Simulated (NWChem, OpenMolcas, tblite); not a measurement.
A ladder of methods for SiH2F2 (SMILES F[SiH2]F)

SiH2F2 has 5 atoms, charge 0, and is taken as a singlet. SMILES: `F[SiH2]F`. The shape is that of a PBE0-D4/def2-TZVP optimisation.

Each level gives the dipole moment (D). The values are calculated.

| level | kind | program | value (D) | CPU time |
| --- | --- | --- | --- | --- |
| IPEA1-xTB | semi-empirical | tblite | 1.22 | – |
| HF/aug-cc-pVDZ | Hartree–Fock | NWChem | 1.78 | 26 s |
| SVWN5/aug-cc-pVDZ | LDA | OpenMolcas | 1.53 | – |
| BLYP/aug-cc-pVDZ | GGA | OpenMolcas | 1.48 | – |
| r2SCAN/aug-cc-pVDZ | meta-GGA | NWChem | 1.48 | 22 s |
| PBE0/aug-cc-pVDZ | global hybrid | OpenMolcas | 1.58 | – |

The values span 1.22 to 1.78 D. Magnitudes only. Times are those of the runs behind each value, whatever else they computed, on shared processors of several kinds: orders of magnitude only.

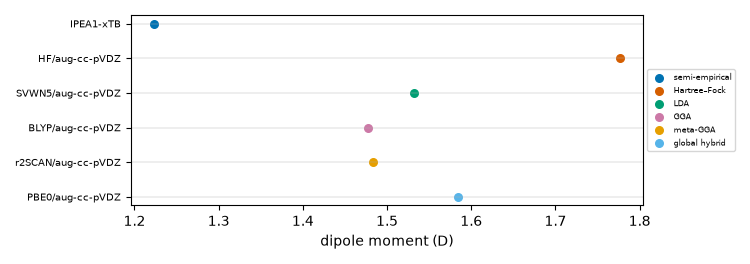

The values of the table, level by level.

Hardware used for the timed runs behind this: one thread of Arm Neoverse V1 or Intel Xeon 6975P-C (Granite Rapids). The hosts were shared with other jobs.
